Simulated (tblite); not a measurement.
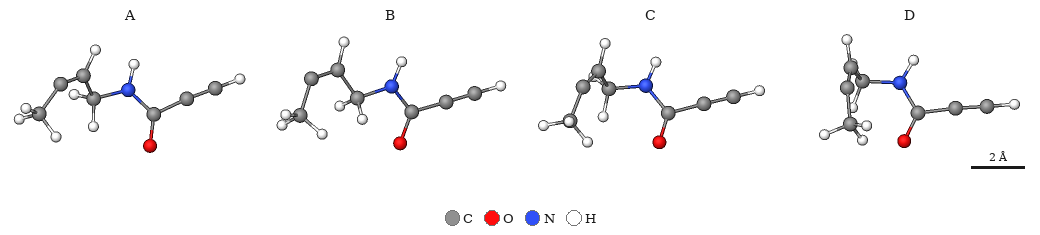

4 geometries from one relaxation of C7H8NO (multiplicity 2), in shuffled order. A ball-and-stick model, seen at a tilt.

Level of theory: GFN2-xTB geometry optimisation, gas phase in tblite. 

Q: Put them in the order of the run, from the start to the converged end.

A: B, A, C, D. They are steps 0, 75, 144, 197, at +22.7 kcal/mol, +2.69 kcal/mol, +1.20 kcal/mol relative to the last. Over 197 geometry steps the energy falls by 22.7 kcal/mol. An H atom moves most after the best rigid fit: 2.36 Å. By element the largest moves are H 2.36 Å, C 1.32 Å, O 1.03 Å, N 0.73 Å. Among the contacts that change: C–O 1.291 → 1.216 Å, C–N 1.419 → 1.359 Å, C–C 1.348 → 1.293 Å, C–C 1.496 → 1.541 Å. Bond angles that change, for instance: C–C–C 123.4° → 142.2°, C–C–H 122.0° → 114.3°, C–N–C 115.4° → 121.8°. Groups turn about C–N by about 80°, C–C by about 75°, C–C by about 35°.

The GFN2-xTB geometry optimisation behind this (17 atoms in its input) took 1.4 s of wall time on one thread of Arm Neoverse V1, with a peak memory of 0.17 GiB. The host was shared, so the time is rough.
